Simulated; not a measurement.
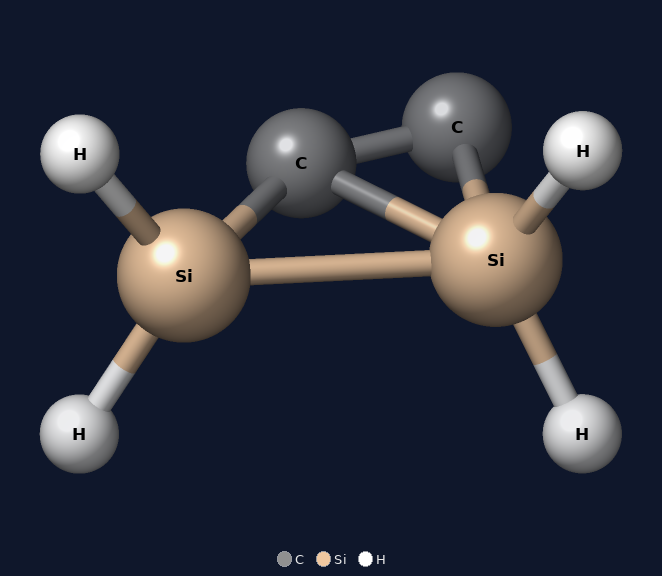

Rendered structure (ball-and-stick style).

The geometry was computed by an optimisation with PBE-D4/def2-SVP. No frequency run is at hand to confirm it as a minimum.

**Which formula does it have?**

C2H4Si2, 8 atoms: 2 carbon, 4 hydrogen and 2 silicon.

**How many atoms are distinct by symmetry?**

6: 1 C, 1 C, 1 Si, 1 Si, 2 H, 2 H.

Time and hardware: the calculation behind this (8 atoms in its input) took 14 s of wall time on 2 threads of Arm Neoverse V2. The host was shared, and the program was a development build.
